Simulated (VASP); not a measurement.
Single-point calculation, with input and output: SiO₂

SiO₂ (6 atoms in the cell), computed with DFT, plane waves, PAW, settings varied from a PBE run (VASP 6.6.1).

The structure was built on a prototype by a generator. The geometry comes from this level: r2SCAN (a point of a series of strains).

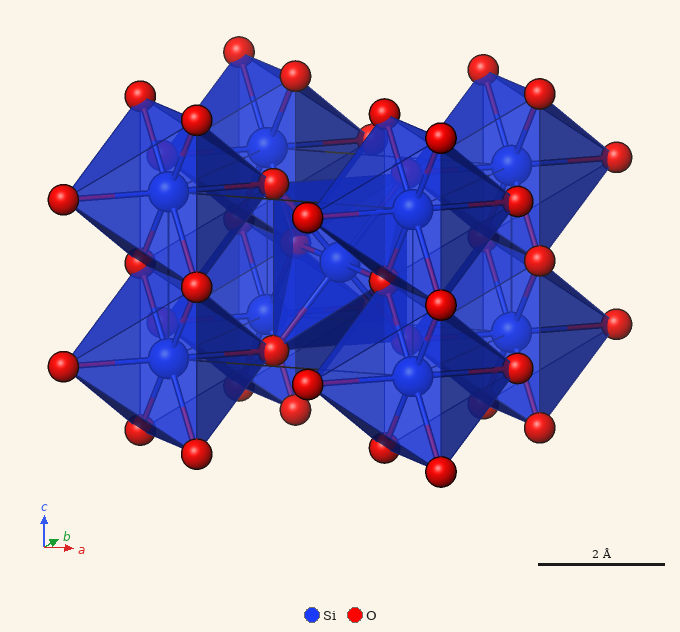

**Figure 1.** The structure as given in the input (polyhedral view of the cell of the calculation, seen slightly off an axis; polyhedra are completed across the faces of the cell). An atom can appear more than once, as a periodic image.

**INCAR**
```
ENCUT = 520.000000
SIGMA = 0.020000
EDIFF = 1.00e-07
GGA = PE
PREC = Accurate
IBRION = -1
ISIF = 2
ISMEAR = -1
NBANDS = 25
NELM = 120
NSW = 0
LASPH = .TRUE.
LCHARG = .FALSE.
LWAVE = .FALSE.
LREAL = .FALSE.
IVDW = 11
```

**KPOINTS**
```
KPOINTS created by Atomic Simulation Environment
0
Gamma
6 6 10
0 0 0
```

**POSCAR**
```
Si O
 1.0000000000000000
     4.1851887985999996    0.0000000000000000    0.0000000000000000
     0.0000000000000000    4.1851887985999996    0.0000000000000000
     0.0000000000000000    0.0000000000000000    2.6955282898999999
 Si  O
   2   4
Cartesian
  0.0000000000000000  0.0000000000000000  0.0000000000000000
  2.0925943992999998  2.0925943992999998  1.3477641449500002
  1.2810905141069575  1.2810905141069575  0.0000000000000000
  0.8115038851930421  3.3736849134069575  1.3477641449500002
  3.3736849134069575  0.8115038851930421  1.3477641449500002
  2.9040982844930419  2.9040982844930419  0.0000000000000000
```

Run on 1 CPU thread, shared host.

Command:
```bash
mpirun -np 1 vasp_std
```

**OSZICAR**
```
N       E                     dE             d eps       ncg     rms          rms(c)
DAV:   1     0.134396600468E+03    0.13440E+03   -0.17681E+04  3024   0.123E+03
DAV:   2    -0.440651561026E+02   -0.17846E+03   -0.17090E+03  3800   0.279E+02
DAV:   3    -0.508698150964E+02   -0.68047E+01   -0.67786E+01  4010   0.522E+01
DAV:   4    -0.509131320698E+02   -0.43317E-01   -0.43304E-01  3465   0.482E+00
DAV:   5    -0.509134829502E+02   -0.35088E-03   -0.35082E-03  4030   0.411E-01    0.173E+01
DAV:   6    -0.462250316154E+02    0.46885E+01   -0.13185E+01  3812   0.244E+01    0.790E+00
DAV:   7    -0.462717963914E+02   -0.46765E-01   -0.79250E-01  3814   0.508E+00    0.291E+00
DAV:   8    -0.462854363092E+02   -0.13640E-01   -0.26548E-02  3745   0.140E+00    0.109E+00
DAV:   9    -0.462919706132E+02   -0.65343E-02   -0.97234E-03  3824   0.825E-01    0.262E-01
DAV:  10    -0.462921762197E+02   -0.20561E-03   -0.46796E-04  3766   0.153E-01    0.432E-02
DAV:  11    -0.462921563945E+02    0.19825E-04   -0.80776E-05  3875   0.647E-02    0.759E-03
DAV:  12    -0.462921572370E+02   -0.84255E-06   -0.50082E-06  3716   0.160E-02    0.319E-03
DAV:  13    -0.462921573427E+02   -0.10565E-06   -0.44546E-07  3896   0.475E-03    0.362E-03
DAV:  14    -0.462921573317E+02    0.10930E-07   -0.10839E-08  2418   0.730E-04
   1 F= -.47210257E+02 E0= -.47210257E+02  d E =-.206748E-11
```

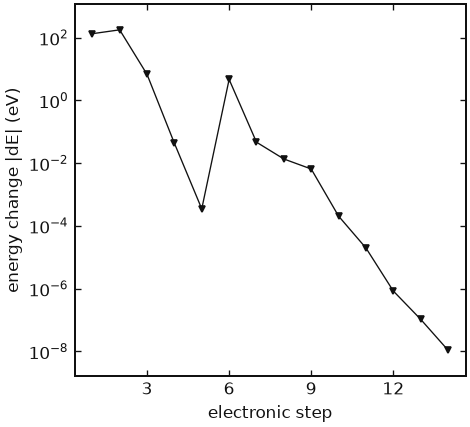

**Figure 2.** Convergence of the self-consistent field: energy change |dE| against the electronic step. It takes 14 electronic steps. The density is held fixed in the first few steps, and dE rises again when its update begins.

**Parts of OUTCAR**
```
k-points           NKPTS =     60   k-points in BZ     NKDIM =     60   number of bands    NBANDS=     25

   NELECT =      32.0000    total number of electrons

   dimension x,y,z NGX =    32 NGY =   32 NGZ =   20
   dimension x,y,z NGXF=    64 NGYF=   64 NGZF=   40

  energy-cutoff  :      520.00
  volume of cell :       47.21
      direct lattice vectors                 reciprocal lattice vectors
     4.185188799  0.000000000  0.000000000     0.238937847  0.000000000  0.000000000
     0.000000000  4.185188799  0.000000000     0.000000000  0.238937847  0.000000000
     0.000000000  0.000000000  2.695528290     0.000000000  0.000000000  0.370984791

 k-points in reciprocal lattice and weights: KPOINTS created by Atomic Simulation Env
   0.00000000  0.00000000  0.00000000       0.003
   0.16666667  0.00000000  0.00000000       0.011
   0.33333333  0.00000000  0.00000000       0.011
   0.50000000  0.00000000  0.00000000       0.006
   0.16666667  0.16666667  0.00000000       0.011
   0.33333333  0.16666667  0.00000000       0.022
   0.50000000  0.16666667  0.00000000       0.011
   0.33333333  0.33333333  0.00000000       0.011
   0.50000000  0.33333333  0.00000000       0.011
   0.50000000  0.50000000  0.00000000       0.003
   0.00000000  0.00000000  0.10000000       0.006
   0.16666667  0.00000000  0.10000000       0.022
   0.33333333  0.00000000  0.10000000       0.022
   0.50000000  0.00000000  0.10000000       0.011
   0.16666667  0.16666667  0.10000000       0.022
   0.33333333  0.16666667  0.10000000       0.044
   0.50000000  0.16666667  0.10000000       0.022
   0.33333333  0.33333333  0.10000000       0.022
   0.50000000  0.33333333  0.10000000       0.022
   0.50000000  0.50000000  0.10000000       0.006
   0.00000000  0.00000000  0.20000000       0.006
   0.16666667  0.00000000  0.20000000       0.022
   0.33333333  0.00000000  0.20000000       0.022
   0.50000000  0.00000000  0.20000000       0.011
   0.16666667  0.16666667  0.20000000       0.022
   0.33333333  0.16666667  0.20000000       0.044
   0.50000000  0.16666667  0.20000000       0.022
   0.33333333  0.33333333  0.20000000       0.022
   0.50000000  0.33333333  0.20000000       0.022
   0.50000000  0.50000000  0.20000000       0.006
   0.00000000  0.00000000  0.30000000       0.006
   0.16666667  0.00000000  0.30000000       0.022
   0.33333333  0.00000000  0.30000000       0.022
   0.50000000  0.00000000  0.30000000       0.011
   0.16666667  0.16666667  0.30000000       0.022
   0.33333333  0.16666667  0.30000000       0.044
   0.50000000  0.16666667  0.30000000       0.022
   0.33333333  0.33333333  0.30000000       0.022
   0.50000000  0.33333333  0.30000000       0.022
   0.50000000  0.50000000  0.30000000       0.006
   0.00000000  0.00000000  0.40000000       0.006
   0.16666667  0.00000000  0.40000000       0.022
   0.33333333  0.00000000  0.40000000       0.022
   0.50000000  0.00000000  0.40000000       0.011
   0.16666667  0.16666667  0.40000000       0.022
   0.33333333  0.16666667  0.40000000       0.044
   0.50000000  0.16666667  0.40000000       0.022
   0.33333333  0.33333333  0.40000000       0.022
   0.50000000  0.33333333  0.40000000       0.022
   0.50000000  0.50000000  0.40000000       0.006
   0.00000000  0.00000000  0.50000000       0.003
   0.16666667  0.00000000  0.50000000       0.011
   0.33333333  0.00000000  0.50000000       0.011
   0.50000000  0.00000000  0.50000000       0.006
   0.16666667  0.16666667  0.50000000       0.011
   0.33333333  0.16666667  0.50000000       0.022
   0.50000000  0.16666667  0.50000000       0.011
   0.33333333  0.33333333  0.50000000       0.011
   0.50000000  0.33333333  0.50000000       0.011
   0.50000000  0.50000000  0.50000000       0.003

 E-fermi :   8.4833

 k-point     1 :       0.0000    0.0000    0.0000
  band No.  band energies     occupation
      1     -14.3671      2.00000
      2     -10.7828      2.00000
      3     -10.7828      2.00000
      4     -10.5421      2.00000
      5      -2.7346      2.00000
      6       1.7477      2.00000
      7       1.7477      2.00000
      8       1.9356      2.00000
      9       2.6195      2.00000
     10       3.0349      2.00000
     11       4.9194      2.00000
     12       4.9194      2.00000
     13       5.5186      2.00000
     14       7.2050      2.00000
     15       7.2050      2.00000
     16       8.0655      2.00000
     17      13.3919      0.00000
     18      14.5749      0.00000
     19      16.3315      0.00000
     20      16.3315      0.00000
     21      19.1816      0.00000
     22      19.4561      0.00000
     23      22.2299      0.00000
     24      22.2299      0.00000
     25      23.7731      0.00000

 k-point     2 :       0.1667    0.0000    0.0000
  band No.  band energies     occupation
      1     -14.2228      2.00000
      2     -11.4295      2.00000
      3     -10.7107      2.00000
      4     -10.2009      2.00000
      5      -2.5300      2.00000
      6       1.0019      2.00000
      7       1.8030      2.00000
      8       2.4495      2.00000
      9       2.7303      2.00000
     10       3.6073      2.00000
     11       4.6490      2.00000
     12       4.9822      2.00000
     13       5.5709      2.00000
     14       6.6180      2.00000
     15       7.1571      2.00000
     16       7.8507      2.00000
     17      13.8416      0.00000
     18      14.8161      0.00000
     19      16.4114      0.00000
     20      16.4160      0.00000
     21      19.6059      0.00000
     22      19.6805      0.00000
     23      21.4880      0.00000
     24      21.6716      0.00000
     25      23.5671      0.00000

 k-point     3 :       0.3333    0.0000    0.0000
  band No.  band energies     occupation
      1     -13.8015      2.00000
      2     -12.3071      2.00000
      3     -10.5174      2.00000
      4     -10.1157      2.00000
      5      -1.9724      2.00000
      6      -0.1227      2.00000
      7       2.4492      2.00000
      8       3.0493      2.00000
      9       3.3553      2.00000
     10       4.1025      2.00000
     11       4.1091      2.00000
     12       5.1508      2.00000
     13       5.3404      2.00000
     14       5.5350      2.00000
     15       7.0455      2.00000
     16       7.3466      2.00000
     17      14.7829      0.00000
     18      15.3936      0.00000
     19      16.6104      0.00000
     20      16.7873      0.00000
     21      19.4611      0.00000
     22      20.1116      0.00000
     23      20.3293      0.00000
     24      21.8745      0.00000
     25      22.6840      0.00000

 k-point     4 :       0.5000    0.0000    0.0000
  band No.  band energies     occupation
      1     -13.1390      2.00000
      2     -13.1390      2.00000
      3     -10.2756      2.00000
      4     -10.2756      2.00000
      5      -1.1491      2.00000
      6      -1.1491      2.00000
      7       3.5345      2.00000
      8       3.5345      2.00000
      9       3.5587      2.00000
     10       3.5587      2.00000
     11       4.2544      2.00000
     12       4.2544      2.00000
     13       5.3656      2.00000
     14       5.3656      2.00000
     15       7.0188      2.00000
     16       7.0188      2.00000
     17      15.5457      0.00000
     18      15.5457      0.00000
     19      16.9274      0.00000
     20      16.9274      0.00000
     21      19.1180      0.00000
     22      19.1180      0.00000
     23      21.3458      0.00000
     24      21.3458      0.00000
     25      22.9181      0.00000

 k-point     5 :       0.1667    0.1667    0.0000
  band No.  band energies     occupation
      1     -14.0824      2.00000
      2     -11.6126      2.00000
      3     -10.8763      2.00000
      4     -10.1075      2.00000
      5      -2.3015      2.00000
      6       0.8900      2.00000
      7       1.6575      2.00000
      8       2.7326      2.00000
      9       2.8386      2.00000
     10       3.9331      2.00000
     11       4.5848      2.00000
     12       4.8862      2.00000
     13       5.5727      2.00000
     14       6.2665      2.00000
     15       6.9591      2.00000
     16       7.6686      2.00000
     17      14.1375      0.00000
     18      15.0532      0.00000
     19      16.2795      0.00000
     20      16.8242      0.00000
     21      19.8622      0.00000
     22      19.9123      0.00000
     23      20.9307      0.00000
     24      21.5080      0.00000
     25      23.6158      0.00000

 [... the levels of 54 k-points are left out ...]

 k-point    60 :       0.5000    0.5000    0.5000
  band No.  band energies     occupation
      1     -11.4087      2.00000
      2     -11.4087      2.00000
      3     -10.2463      2.00000
      4     -10.2463      2.00000
      5      -2.6398      2.00000
      6      -2.6398      2.00000
      7      -0.0113      2.00000
      8      -0.0113      2.00000
      9       3.5956      2.00000
     10       3.5956      2.00000
     11       3.6411      2.00000
     12       3.6411      2.00000
     13       6.3462      2.00000
     14       6.3462      2.00000
     15       6.5458      2.00000
     16       6.5458      2.00000
     17      15.1103      0.00000
     18      15.1103      0.00000
     19      19.0152      0.00000
     20      19.0152      0.00000
     21      19.7290      0.00000
     22      19.7290      0.00000
     23      22.0702      0.00000
     24      22.0702      0.00000
     25      23.4964      0.00000

  Total       1.27422     1.27422     0.20524     0.00000     0.00000     0.00000
  in kB      43.23945    43.23945     6.96467     0.00000     0.00000     0.00000
  external pressure =       31.15 kB  Pullay stress =        0.00 kB

 POSITION                                       TOTAL-FORCE (eV/Angst)
 -----------------------------------------------------------------------------------
      0.00000      0.00000      0.00000         0.000000     -0.000000      0.000000
      2.09259      2.09259      1.34776         0.000000     -0.000000      0.000000
      1.28109      1.28109      0.00000        -0.062488     -0.062488      0.000000
      0.81150      3.37368      1.34776         0.062488     -0.062488      0.000000
      3.37368      0.81150      1.34776        -0.062488      0.062488     -0.000000
      2.90410      2.90410      0.00000         0.062488      0.062488     -0.000000
 -----------------------------------------------------------------------------------
    total drift:                                0.000000      0.000000     -0.000000

  FREE ENERGIE OF THE ION-ELECTRON SYSTEM (eV)
  ---------------------------------------------------
  free  energy   TOTEN  =       -47.2102570753 eV

  energy  without entropy=      -47.2102570753  energy(sigma->0) =      -47.21025708
```

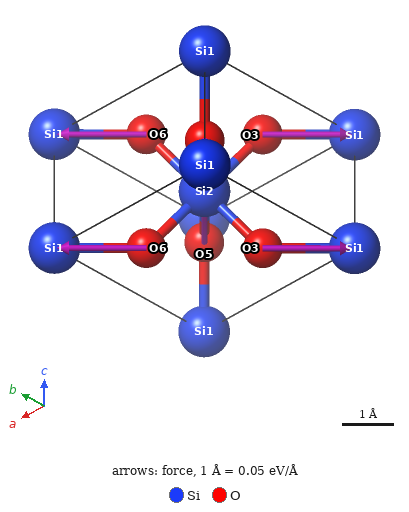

**Figure 3.** Forces on the atoms as pink arrows (ball-and-stick view of the cell of the calculation, seen at an oblique angle; atoms are numbered from 1 in the order of the input). The largest act on all 4 O atoms (0.09 eV/Å). The geometry is not a stationary point of this energy.

**Results in brief**

- outcome: converged
- space group (tolerance 0.01 Å): P4₂/mnm (136)
- electrons treated: 32
- free energy: −47.2103 eV
- Fermi energy: 8.483 eV
- band gap: 5.33 eV
- pressure: 3.11 GPa
- largest force (length of the vector): 0.088 eV/Å
- wall time: 31 s
- peak memory: 0.18 GiB

**Notes**

Settings chosen away from the usual ones: IVDW = 11.

Hardware: one MPI rank of Intel Xeon Platinum 8488C. The machine was shared with other jobs.
